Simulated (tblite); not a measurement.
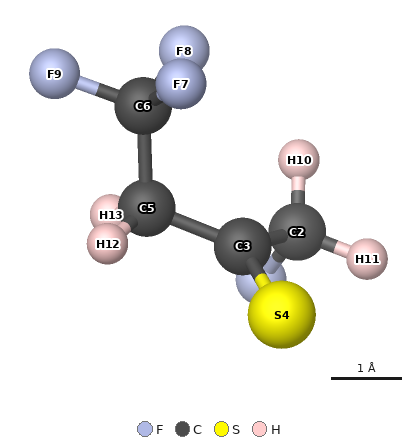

The input geometry (ball-and-stick view, seen at a tilt; atoms are numbered from 1 in the order of the input).

# Frequency calculation of C4H4F4S (charge −1)

C4H4F4S, charge −1, multiplicity 2, computed with GFN2-xTB harmonic vibrations, gas phase (tblite 0.8.0).

It belongs to a series of runs on one base structure; here: electron added.

The input
```
{"job": {"kind": "ir", "xc": "GFN2-xTB", "basis": "xTB"}, "charge": -1, "multiplicity": 2}
F     -1.816390     0.034448     1.903837
C     -1.628684     0.401316     0.505559
C     -0.806623    -0.543153    -0.241174
S     -1.491463    -1.594531    -1.387518
C      0.645777    -0.676278     0.112052
C      1.522139     0.408231    -0.490169
F      1.501961     0.470960    -1.827693
F      1.229274     1.653045    -0.058620
F      2.840646     0.241039    -0.166804
H     -1.196564     1.408105     0.598922
H     -2.641547     0.449557     0.103807
H      1.029011    -1.626592    -0.267045
H      0.808075    -0.625661     1.197120
```

The first line tells a small driver script what to run in tblite; the rest is the geometry in Å.

Hardware: 1 CPU thread, shared host.

Launched with:
```bash
OMP_NUM_THREADS=1 python <driver script> task.json out
```

What the program printed
```
mode    cm-1     km/mol
  1      25.1      0.84
  2      52.9      0.17
  3      73.1      7.31
  4     120.3     11.06
  5     178.8      2.03
  6     250.4      3.32
  7     263.8      4.50
  8     331.0      9.55
  9     357.2      2.52
 10     438.0     44.25
 11     470.7      8.16
 12     489.4     29.86
 13     580.6     35.73
 14     614.2    236.25
 15     743.5      1.10
 16     784.9     15.82
 17     887.4      6.19
 18     930.4     19.57
 19     969.3    328.77
 20    1015.4    235.43
 21    1127.5     60.28
 22    1165.4    146.07
 23    1184.8     25.24
 24    1214.0     56.42
 25    1242.9      7.93
 26    1274.5      7.28
 27    1288.7     42.86
 28    1421.0      1.62
 29    1429.0      1.97
 30    2850.0     83.71
 31    2885.4     42.08
 32    2980.3     18.75
 33    2987.7     39.72
```

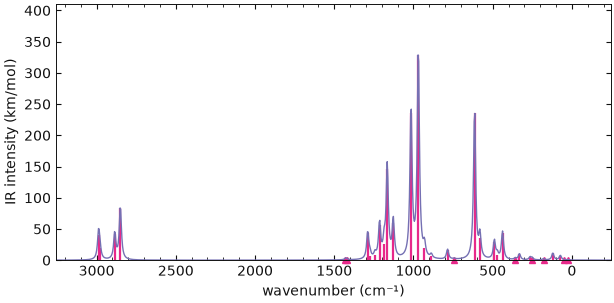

Harmonic infrared spectrum, unscaled: sticks (degenerate modes added up, dark ones marked on the axis) with a Lorentzian envelope of 16 cm⁻¹ full width, scaled to the tallest stick. 33 modes from 25 to 2988 cm⁻¹, none imaginary. The strongest line is at 969 cm⁻¹ (329 km/mol).

Results in brief

```tsv
quantity	value
outcome	converged
total energy	−897.7301 eV
zero-point energy	46.6440 kcal/mol
peak memory	0.18 GiB
```

Timing: the GFN2-xTB harmonic vibrations run behind this (13 atoms in its input) took 0.32 s of wall time on one thread of Arm Neoverse V2. The machine was shared with other jobs.
